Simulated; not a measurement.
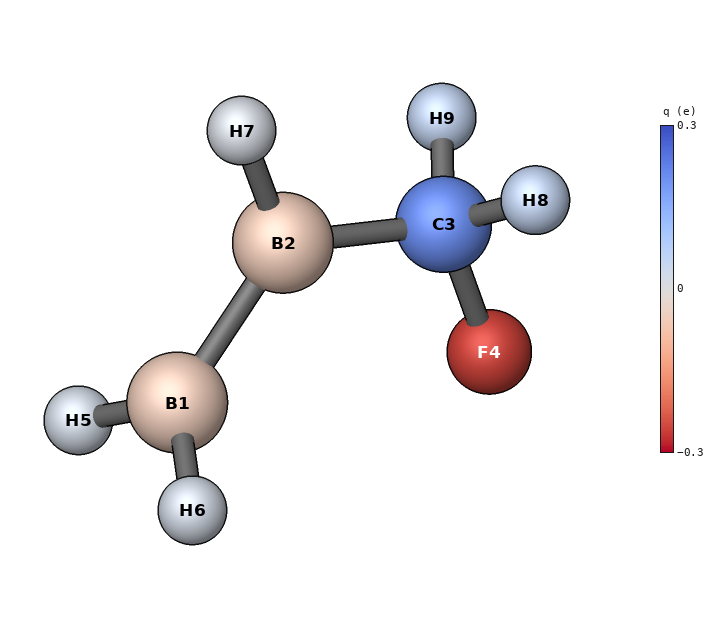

Atoms are coloured by their Mulliken charges. Computed geometry: PBE-D4/def2-SVP optimisation. No frequency run is at hand to confirm it as a minimum. Properties computed with RKS PBE-D4/def2-SVP.

List the Mulliken charges.

| atom | value (e) |
| --- | --- |
| B1 | −0.05 |
| B2 | −0.05 |
| C3 | 0.20 |
| F4 | −0.25 |
| H5 | 0.02 |
| H6 | 0.02 |
| H7 | 0.01 |
| H8 | 0.05 |
| H9 | 0.05 |

Mulliken values depend strongly on the basis set and can even reverse the polarity of a bond.

Run time: the run behind this (9 atoms in its input) needed 13 s of wall time on 2 threads of Arm Neoverse V2. The host was shared, and the program was a development build.
